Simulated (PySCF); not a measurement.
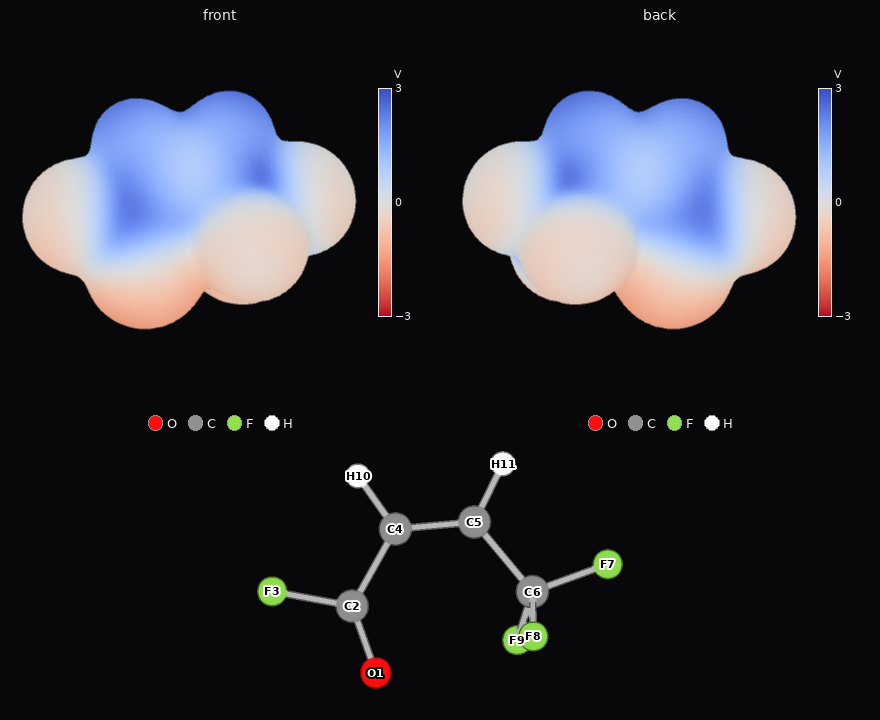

The picture shows: C4H2F4O. The electrostatic potential painted on the density surface at 0.004 e/bohr³, seen from the front and from behind; red is negative and blue positive. The bare structure is drawn below in the same view.

Geometry: GFN2-xTB.

Theory: PySCF, B3LYP/def2-SVPD, SCF density, gas phase.

The calculation's input:

```
{"job": {"kind": "uv", "xc": "B3LYP", "basis": "def2-SVPD", "nstates": 8, "ntriplets": 3}, "charge": 0, "multiplicity": 1}
O      1.022307    -1.782642     0.178687
C      1.519176    -0.715951     0.225310
F      2.863369    -0.602274     0.408981
C      0.927214     0.630359     0.116118
C     -0.366075     0.873523    -0.070299
C     -1.434229    -0.184264    -0.200762
F     -2.633914     0.390220    -0.383493
F     -1.237652    -0.990539    -1.248336
F     -1.541515    -0.946750     0.891625
H      1.630092     1.447426     0.199481
H     -0.743347     1.883563    -0.143274
```

Command:

```sh
OMP_NUM_THREADS=1 python probes_run.py task.json out
```

### Where is the surface potential most negative and most positive?

The most negative region (about −1.3 V) lies over O1, the most positive (about +2.4 V) over C5, C6 and H11. O1 is a likely acceptor of a hydrogen bond.

Cost: the TDDFT B3LYP/def2-SVPD run behind this (11 atoms in its input) took 38 s on one thread of Intel Xeon Platinum 8488C, with a peak memory of 0.82 GiB. The host was shared with other jobs, which can slow a run.
